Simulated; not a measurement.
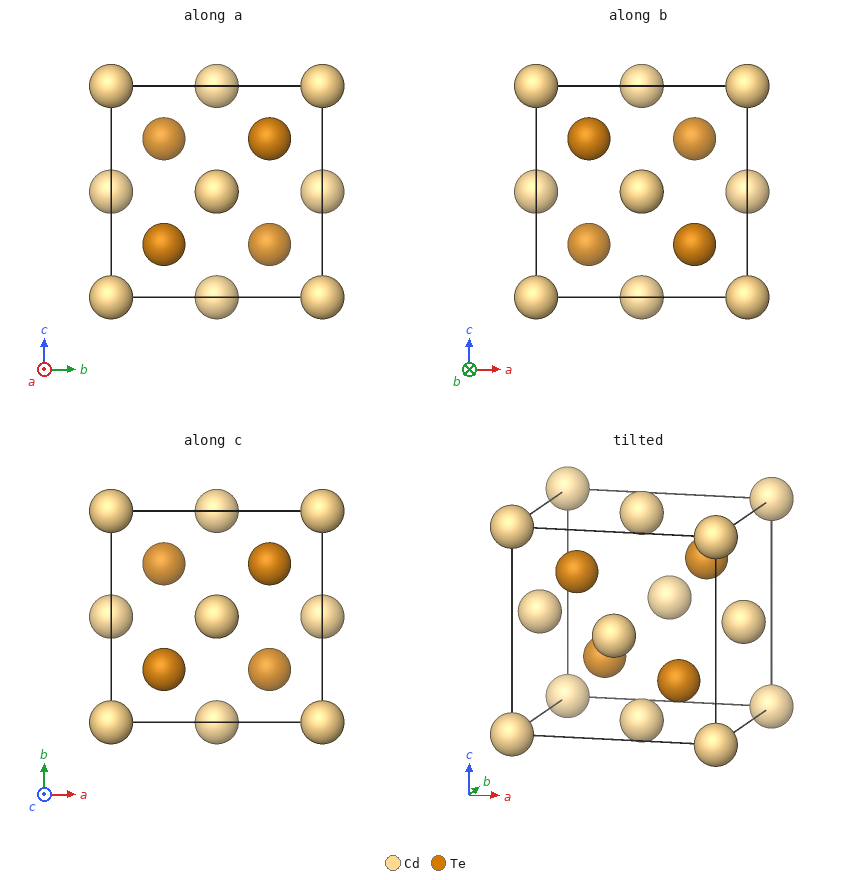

Spheres-only drawing of the structure, looking along the a axis, along the b axis, along the c axis and slightly off an axis. The edges of the conventional unit cell are marked.

Lattice parameters: a = 6.363 Å, b = 6.363 Å, c = 6.363 Å, α = 90.00°, β = 90.00°, γ = 90.00°.

> Put the structure into a table of Wyckoff sites.

Space group F-43m (No. 216).
```
atom  site       x       y       z
  Cd    4a  0.0000  0.0000  0.0000
  Te    4d  0.2500  0.2500  0.7500
```

The initial geometry was a structure type filled with these elements by a generator (whether the compound takes this form wasn't checked). Earlier steps of the study may have refined or changed the cell and positions. The program was used for an electronic-structure calculation on it.

The run behind this (2 atoms in its input) needed 6.1 s (wall time) on one NVIDIA H100 GPU, with 2 threads of AMD EPYC 7R13 (Zen 3). The host was shared, and the program was a development build.
